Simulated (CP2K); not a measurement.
# CH6SSiSn (SMILES [CH2]1[SiH2][S][SnH2]1): MNDO

What is the vertical ionisation energy of CH6SSiSn at MNDO? 

The calculation is run with CP2K 2026.2.

5 further runs of the same task are left out: 1 that didn't finish, 4 set aside as unsound or not needed.

## 1. The structure to begin with

The species is CH6SSiSn (10 atoms), meant as a singlet with charge 0. SMILES: `[CH2]1[SiH2][S][SnH2]1`. The shape comes from GFN2-xTB, which is rough for such elements, and wasn't checked as a minimum.

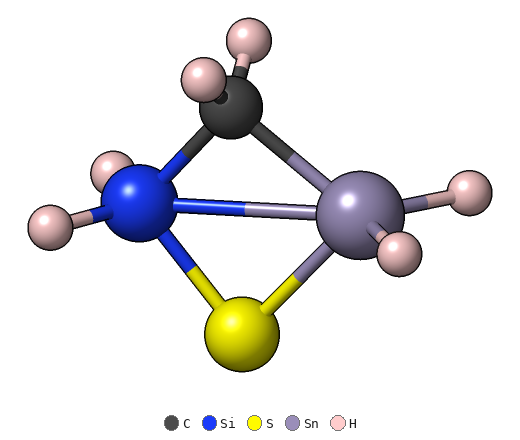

The structure, seen from a chosen angle (carbon dark grey, silicon blue, sulfur yellow, tin purple, hydrogen pink).

## 2. The energy at MNDO

molecule.xyz

```xyz
10

C     -0.905650     0.381800    -0.303670
Si    -0.354740    -1.452720    -0.310000
S      1.632050    -1.174170     0.492320
Sn     0.974220     1.159640     0.515790
H     -1.131200     0.773700    -1.291640
H     -1.758950     0.578960     0.339310
H     -1.132110    -2.274110     0.602120
H     -0.257350    -2.002140    -1.651600
H      0.975000     1.855900     2.076610
H      1.958700     2.153140    -0.469240
```

calc.inp

```
&GLOBAL
 PROJECT calc
 RUN_TYPE ENERGY
 PRINT_LEVEL MEDIUM
&END

&FORCE_EVAL
 METHOD QS
 &DFT
  CHARGE 0
  MULTIPLICITY 1
  # Quickstep
  &QS
   METHOD MNDO
   EPS_DEFAULT 1.0E-10
   &SE
    &COULOMB
     CUTOFF [angstrom] 50
     RC_RANGE [angstrom] 0
    &END
    &EXCHANGE
     CUTOFF [angstrom] 50
     RC_RANGE [angstrom] 0
    &END
   &END
  &END
  &POISSON
   PERIODIC NONE
   POISSON_SOLVER ANALYTIC
  &END
  # SCF settings
  &SCF
   SCF_GUESS ATOMIC
   EPS_SCF 1.0E-06
   MAX_SCF 100
   ADDED_MOS 8
   &DIAGONALIZATION
    ALGORITHM STANDARD
   &END
   &MIXING
    METHOD DIRECT_P_MIXING
    ALPHA 0.4
   &END
  &END
  # extra output
  &PRINT
   &MOMENTS
    PERIODIC F
    REFERENCE COM
    MAX_MOMENT 1
   &END
   &MO ON
    ENERGIES T
    OCCUPATION_NUMBERS T
    NDIGITS 6
    &EACH
     QS_SCF 0
    &END
    ADD_LAST NUMERIC
   &END
   &HIRSHFELD OFF
   &END
  &END
 &END
 &SUBSYS
  &CELL
   ABC [angstrom] 11.7 12.4 11.7
   PERIODIC NONE
  &END
  &TOPOLOGY
   COORD_FILE_NAME molecule.xyz
   COORD_FILE_FORMAT XYZ
   &CENTER_COORDINATES
   &END
  &END
 &END
&END
```

Started as:

```bash
$ OMP_NUM_THREADS=1 cp2k.psmp -i calc.inp > calc.out 2>&1
```

Output:

```text
CP2K| version string:                                       CP2K version 2026.2
[...]
 GLOBAL| Method name                                                        CP2K
[...]
 GLOBAL| Run type                                                         ENERGY
[...]
                             - Atoms:                                         10
[...]
                             - Spherical basis functions:                     22
[...]
 Number of electrons:                                                         24
[...]
     1 P_Mix/Diag. 0.40E+00    0.0     0.79753012       -17.9644834182 -1.80E+01
[...]
    19 DIIS/Diag.  0.15E-06    0.0     0.00000024       -22.9063488865 -1.59E-12
  *** SCF run converged in    19 steps ***
  Core-core repulsion energy [eV]:                           1241.73036617305570
  Core Hamiltonian energy [eV]:                              -952.37568177230446
  Two-electron integral energy [eV]:                        -1825.33627340758130
  Electronic energy [eV]:                                   -1865.04381847609511
  Total energy [eV]:                                         -623.31345230303941
  Atomic reference energy [eV]:                               624.79130472427016
  Heat of formation [kcal/mol]:                                34.08008914843725
[...]
 SE_DIPOLE| Moment [Debye]          3.14353277      -1.01700461       1.08690208
 SE_DIPOLE| Derivative [a.u.]       0.00000000       0.00000000       0.00000000
 ENERGY| Total FORCE_EVAL ( QS ) energy [hartree]            -22.906348886510550
[...]
```

Run time: 0.46 s. Hardware: 1 thread of Arm Neoverse N1, shared host; peak memory 0.13 GiB.

## 3. The doublet cation, same level

molecule.xyz is that of step 2.

calc.inp

```
&GLOBAL
    PROJECT calc
    RUN_TYPE ENERGY
    PRINT_LEVEL MEDIUM
&END GLOBAL
&FORCE_EVAL
    METHOD Quickstep
    &DFT
        CHARGE 1
        MULTIPLICITY 2
        SPIN_POLARIZED T
        &QS
            METHOD MNDO
            EPS_DEFAULT 1.0E-10
            &SE
                &COULOMB
                    CUTOFF [angstrom] 50
                    RC_RANGE [angstrom] 0
                &END COULOMB
                &EXCHANGE
                    CUTOFF [angstrom] 50
                    RC_RANGE [angstrom] 0
                &END EXCHANGE
            &END SE
        &END QS
        &POISSON
            PERIODIC NONE
            POISSON_SOLVER ANALYTIC
        &END POISSON
        &SCF
            SCF_GUESS ATOMIC
            EPS_SCF 1.0E-06
            MAX_SCF 100
            ADDED_MOS 8
            &DIAGONALIZATION
                ALGORITHM STANDARD
            &END DIAGONALIZATION
            &MIXING
                METHOD DIRECT_P_MIXING
                ALPHA 0.4
            &END MIXING
        &END SCF
        &PRINT
            &MOMENTS
                PERIODIC F
                REFERENCE COM
                MAX_MOMENT 1
            &END MOMENTS
            &MO ON
                ENERGIES T
                OCCUPATION_NUMBERS T
                NDIGITS 6
                &EACH
                    QS_SCF 0
                &END EACH
                ADD_LAST NUMERIC
            &END MO
            &HIRSHFELD OFF
            &END HIRSHFELD
        &END PRINT
    &END DFT
    &SUBSYS
        &CELL
            ABC 11.7 12.4 11.7
            PERIODIC NONE
        &END CELL
        &TOPOLOGY
            COORD_FILE_NAME molecule.xyz
            COORD_FILE_FORMAT XYZ
            &CENTER_COORDINATES
            &END CENTER_COORDINATES
        &END TOPOLOGY
    &END SUBSYS
&END FORCE_EVAL
```

Started as:

```bash
$ OMP_NUM_THREADS=1 cp2k.psmp -i calc.inp > calc.out 2>&1
```

Output:

```text
CP2K| version string:                                       CP2K version 2026.2
[...]
 GLOBAL| Method name                                                        CP2K
[...]
 GLOBAL| Run type                                                         ENERGY
[...]
                             - Atoms:                                         10
[...]
                             - Spherical basis functions:                     22
[...]
 Number of electrons:                                                         12
[...]
     1 P_Mix/Diag. 0.40E+00    0.0     0.40743605       -17.5941698801 -1.76E+01
[...]
    34 DIIS/Diag.  0.15E-06    0.0     0.00000060       -22.5917980723  1.55E-12
  *** SCF run converged in    34 steps ***
  Core-core repulsion energy [eV]:                           1241.73036617305570
  Core Hamiltonian energy [eV]:                              -916.80129263275842
  Two-electron integral energy [eV]:                        -1879.36632579233196
  Electronic energy [eV]:                                   -1856.48445552892463
  Total energy [eV]:                                         -614.75408935586870
  Atomic reference energy [eV]:                               624.79130472427016
  Heat of formation [kcal/mol]:                               231.46370344092045
[...]
 SE_DIPOLE| Moment [Debye]          1.98177802       2.87817527       1.10427801
 SE_DIPOLE| Derivative [a.u.]       0.00000000       0.00000000       0.00000000
 ENERGY| Total FORCE_EVAL ( QS ) energy [hartree]            -22.591798072325901
[...]
```

Run time: 0.52 s. Hardware: 1 thread of Arm Neoverse N1, shared host; peak memory 0.13 GiB.

## 4. Results

Level: MNDO.

| quantity | value |
| --- | --- |
| singlet CH6SSiSn: total energy | -22.90635 Eh |
| singlet CH6SSiSn: dipole moment | 3.48 D |
| singlet CH6SSiSn: HOMO energy | -9.42 eV |
| singlet CH6SSiSn: LUMO energy | -1.38 eV |
| singlet CH6SSiSn: HOMO–LUMO gap | 8.04 eV |
| singlet CH6SSiSn: heat of formation | 34.1 kcal/mol |
| doublet cation: total energy | -22.59180 Eh |
| doublet cation: HOMO energy (highest over α and β) | -15.58 eV |
| doublet cation: LUMO energy (lowest over α and β) | -7.69 eV |
| doublet cation: heat of formation | 231.5 kcal/mol |
| vertical ionisation energy (to the doublet cation) | 8.559 eV |

**Reading.** The vertical ionisation energy comes to 8.56 eV (826 kJ/mol).
